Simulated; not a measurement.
**Single-point calculation, with input and output: Si**

- system: Si (slab, 7 atoms in the cell)
- method: DFT, r2SCAN, PAW with the program's default frozen-core files, scalar-relativistic, no spin polarisation

It belongs to a series of runs on one base structure; here: core holes in 2p of Si, PAW files.

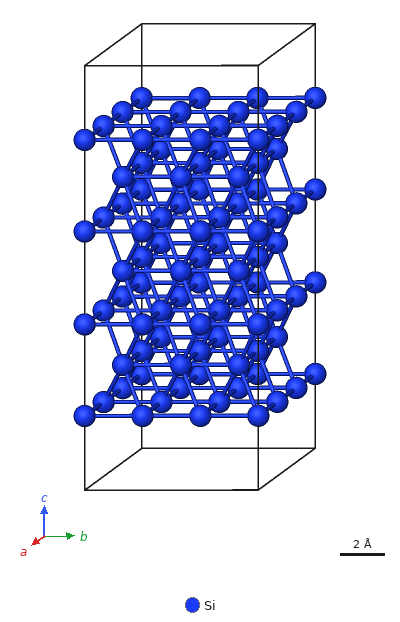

**Figure 1.** The structure (ball-and-stick view of the 3 × 3 repeat of the cell, with the vacuum cut short, seen slightly off an axis). An atom can appear more than once, as a periodic image. Near neighbours in the periodic cell (some may lie outside the picture): Si has 6 Si at 2.57 to 2.64 Å; Si has 8 Si at 2.57 to 2.71 Å.

## The input
```yaml
crystal:
  lattice:
    - [2.6378013512, 0.0, 0.0]
    - [-0.8792671171, 2.4869429638, 0.0]
    - [0.0, 0.0, 28.9225]
  atoms:
    - { symbol: Si, position: [0.0, 0.0, 0.2750210505] }
    - { symbol: Si, position: [0.5, 0.5, 0.3467384001] }
    - { symbol: Si, position: [0.0, 0.0, 0.4242314689] }
    - { symbol: Si, position: [0.5, 0.5, 0.5000000007] }
    - { symbol: Si, position: [0.0, 0.0, 0.5757685346] }
    - { symbol: Si, position: [0.5, 0.5, 0.6532615997] }
    - { symbol: Si, position: [0.0, 0.0, 0.7249789456] }
kpoints:
  mp_grid: { grid: [13, 13, 1] }
scf:
  occupations: { method: fermi_dirac, width: 0.05 }
hamiltonian:
  xc: r2scan
  pseudopotentials: { kind: paw }
output:
  forces: true
  stress: true
  eigenvalues: true
  core_levels:
    shells: { Si: ["2p"] }
    counted_from: fermi_level
    add_spin: false
```

Machine: 3 threads of Arm Neoverse N1, 16 GiB of memory available, shared host.

Launched with:
```bash
dft run input.yaml --threads 3 --pin off --max-ram 8192MiB --backend cpu --events-out ev --progress --plain --runs-dir out
```

## What the program printed
```
Engine: dft, aarch64-unknown-linux-gnu
Pseudopotentials: kind: paw
Pseudopotential: Si, paw, valence charge 4, recommended cutoff 500 eV (meta_gga), Si.paw
Functional definition: r2SCAN
  parameter k0 = 0.174
  parameter k1 = 0.065
  parameter a1 = 4.9479
  exchange = r2scan_x(k0 = k0, k1 = k1, a1 = a1)
  correlation = r2scan_c
Crystal: 7 atoms, lattice volume = 189.733 Å³
Basis set: ecut = 500 eV, 4819 PW (Γ), exchange–correlation on 80×80×864 points (64 copies of the dense FFT grid, shifted against one another)
Bands: 21, of which v1, the nominal top of the filled ones, is band 14 counted from 1 (13 counted from 0)
Symmetry: 8 space group operations
Space group: Cmmm (ITA 65), of the structure as read, at distance tolerance 5.7e-5 Å
k-points: 49 of 169
Non-local potential: Si, projectors of the file, l = 0: 2, l = 1: 2, l = 2: 2
PAW form: soft (Blöchl's): semilocal exchange-correlation on the pseudo side does not see the compensation charge
PAW frozen core: Si, regenerated for the run's functional (the file was generated under x = pbe(κ = 0.804, μ = 0.2195149727645171), c = pbe(β = 0.06672455060314922))
PAW one-centre angular grid: Si, 302 points (default); XC on 160 Gauss nodes
Initial density: superposition of atomic densities (neutral atoms: chi_scale 0, normalization atom), corrected by the library's trained network
Initial wavefunctions: pseudopotential atomic-orbital guess
Functional: x = r2scan, c = r2scan; τ floored in thin density (d = 2e-4 eV/Å³)
SCF iter   1: F=—  HF=-4467.963441 eV  |F-HF|=—  |Δ(HF+E_count)|=         —  Δρ=5.52e-3  dr2=1.37e0  dr2_τ=2.76e-2  ethr=1.77e-3  ⟨swp⟩=10.0  Hψ=7803  notcnv=0  defer=5
preconditioner: auto → LDOS  [metal: Δε(μ)=0.046 eV  Ē_g=8.587 eV  σ=0.050 eV  W_gap=0.23  n_scr=18 (ndim 8)  ℏωp=14.3 eV  f_vac=0.401  D(μ)=2.84/eV (n_scr^D=14)  β→1.0]
SCF iter   2: F=—  HF=-4467.964682 eV  |F-HF|=—  |Δ(HF+E_count)|=   1.24e-3  Δρ=1.80e-3  dr2=4.58e-2  dr2_τ=5.07e-4  ethr=1.77e-3  ⟨swp⟩=2.3  Hψ=1665  notcnv=0  defer=55
SCF iter   3: F=—  HF=-4467.963333 eV  |F-HF|=—  |Δ(HF+E_count)|=   1.35e-3  Δρ=6.56e-4  dr2=5.94e-3  dr2_τ=2.26e-5  ethr=1.63e-4  ⟨swp⟩=2.3  Hψ=1680  notcnv=0  defer=59
SCF iter   4: F=—  HF=-4467.963224 eV  |F-HF|=—  |Δ(HF+E_count)|=   1.09e-4  Δρ=1.59e-4  dr2=1.22e-4  dr2_τ=5.95e-7  ethr=2.12e-5  ⟨swp⟩=2.5  Hψ=1605  notcnv=0  defer=59
SCF iter   5: F=—  HF=-4467.963255 eV  |F-HF|=—  |Δ(HF+E_count)|=   3.08e-5  Δρ=5.43e-5  dr2=1.67e-5  dr2_τ=9.95e-8  ethr=4.36e-7  ⟨swp⟩=2.7  Hψ=2000  notcnv=0  defer=59
SCF iter   6: F=—  HF=-4467.963271 eV  |F-HF|=—  |Δ(HF+E_count)|=   1.60e-5  Δρ=1.25e-5  dr2=1.75e-7  dr2_τ=5.71e-9  ethr=5.96e-8  ⟨swp⟩=2.4  Hψ=1693  notcnv=0  defer=59
SCF iter   7: F=-4467.963271 eV  HF=-4467.963271 eV  |F-HF|=4.25e-8  |Δ(HF+E_count)|=   5.00e-7  Δρ=3.72e-6  dr2=1.71e-8  dr2_τ=1.33e-10  ethr=3.57e-10  ⟨swp⟩=12.6  Hψ=6622  notcnv=0
SCF 1 converged in 7 iterations: F = -4467.963271 eV  dr2 = 1.71e-8
  greatest PAW one-centre occupation: 0.691 electrons in one spin orbital (limit 2), on the Si atom at site 6 (counted from 0), in its partial waves of l = 0
── core hole 1/4: 2p of Si 0 ──
── 2p of Si 0: 101.330 eV over the cell without the hole, in 9 iterations ──
── core hole 2/4: 2p of Si 1 ──
── 2p of Si 1: 101.401 eV over the cell without the hole, in 8 iterations ──
── core hole 3/4: 2p of Si 2 ──
── 2p of Si 2: 101.403 eV over the cell without the hole, in 9 iterations ──
── core hole 4/4: 2p of Si 3 ──
── 2p of Si 3: 101.398 eV over the cell without the hole, in 9 iterations ──
SCF converged after 7 iterations
Free energy (F): -4467.963271 eV
Harris-Foulkes:  -4467.963271 eV  (|F-HF|=4.25e-8)
Internal energy: -4467.941653 eV  (E = F + TS)
E sigma→0 (E₀):  -4467.952462 eV
Entropy (-TS):   -0.021618 eV (-3.088 meV/atom)
Fermi energy:    3.681121 eV
--- Per-component energies (eV) ---
  E_band       = -61.670738
  E_kinetic    = 284.380638
  E_local      = -11622.546420  (includes V_loc(G=0)·N_el)
  E_nonlocal   = 170.298802
  E_hartree    = 5729.606822
  E_xc         = -362.893313
  E_vxc        = -355.774756  (∫ρ·V_xc dr)
  E_paw        = -3632.168009  (= ΣΔE_a)
  E_vpaw       = -13.243302  (= ΣTr[D̂ρ^β])
  E_aug_tail   = 0.000035  (compensation charges beyond the density's cutoff)
  E_vtau       = 15.999791  (kinetic-family band-sum trace: ∫τ·v_τ [+ j·A + Jᵃ·Aᵃ] dr)
  E_ewald      = 4965.914822
  E_core_change = -0.535031  (= ΣΔE_core)
  E_smearing   = -0.021618  (= −TS)
  E_closure    = -0.000000  (closes the sum)
  Σ components = -4467.963271   (vs F -4467.963271, Δ=0.00e0)
--- Forces (eV/Å), atoms counted from 1 ---
  atom   1  Si     0.00000000     0.00000000    -0.00189491
  atom   2  Si     0.00000000     0.00000000    -0.00025642
  atom   3  Si     0.00000000     0.00000000     0.00071337
  atom   4  Si    -0.00000000     0.00000000     0.00000000
  atom   5  Si     0.00000000     0.00000000    -0.00071337
  atom   6  Si     0.00000000     0.00000000     0.00025642
  atom   7  Si     0.00000000     0.00000000     0.00189491
  max |Σ_I F_I| component: 3.10e-25 eV/Å
--- Stress (GPa, compression-positive) ---
       -2.408674       1.029402       0.000000
        1.029402      -1.680777       0.000000
        0.000000       0.000000       0.019833
  P = ⅓ Tr σ = -1.3565 GPa (-13.565 kbar)
--- Band table (eV; the first three rows and the last of 49) ---
  k-point 0: bands = ["-11.5137", "-11.2006", "-10.5708", "-9.4221", "-7.9446", "-6.4171", "-4.7673", "-2.5680", "-0.4962", "1.8473", "4.3866", "6.5603", "7.7328", "8.5599", "8.6392", "10.0547", "10.2685", "10.3506", "10.4488", "10.7881", "11.8081"]
  k-point 1: bands = ["-11.3657", "-11.0529", "-10.4235", "-9.2754", "-7.7986", "-6.2720", "-4.6225", "-2.4273", "-0.3567", "1.9844", "4.5210", "6.6928", "7.8719", "8.4763", "8.6739", "8.7509", "8.7777", "9.2711", "10.2999", "10.4786", "10.5823"]
  k-point 2: bands = ["-10.9222", "-10.6104", "-9.9823", "-8.8360", "-7.3614", "-5.8372", "-4.1892", "-2.0059", "0.0603", "2.3931", "4.9145", "5.6269", "5.8789", "6.4585", "7.1044", "7.5232", "8.2891", "8.8801", "9.0992", "9.1945", "10.2026"]
  k-point 48: bands = ["-4.5172", "-4.2204", "-3.6140", "-2.5027", "-2.0457", "-1.7575", "-1.1728", "-1.0747", "-0.0863", "0.3579", "1.2603", "1.8345", "2.4967", "3.4346", "3.6870", "4.2086", "4.2467", "4.3502", "5.3045", "6.1379", "6.4798"]
--- Core levels from the Fermi level (as output.core_levels.counted_from types it; a hole's nearest image at 2.6 Å) ---
  the holes have no spin, as output.core_levels.add_spin types it
  atom         alike  shell      binding/eV   shift/eV difference/eV images/eV   SCF
  Si 0             2     2p         101.330     +0.000       101.330         –     9
  Si 1             2     2p         101.401     +0.071       101.401         –     8
  Si 2             2     2p         101.403     +0.073       101.403         –     9
  Si 3             1     2p         101.398     +0.068       101.398         –     9
  the dataset of Si with a 2p hole: scattering error 0.000 eV (0.000 eV in the local channel); free atom: scalar-relativistic, large and small components
  the two lines of Si's 2p: 2p1/2 +0.408 eV and 2p3/2 -0.204 eV off its levels, 1 : 2 in strength
```

## Summary

| quantity | value |
| --- | --- |
| outcome | converged |
| electrons treated | 28 |
| free energy | −4467.9633 eV |
| Fermi energy | 3.681 eV |
| largest force (length of the vector) | 0.002 eV/Å |
| wall time | 2.4 min (CPU time 7 min) |
| peak memory | 0.92 GiB |
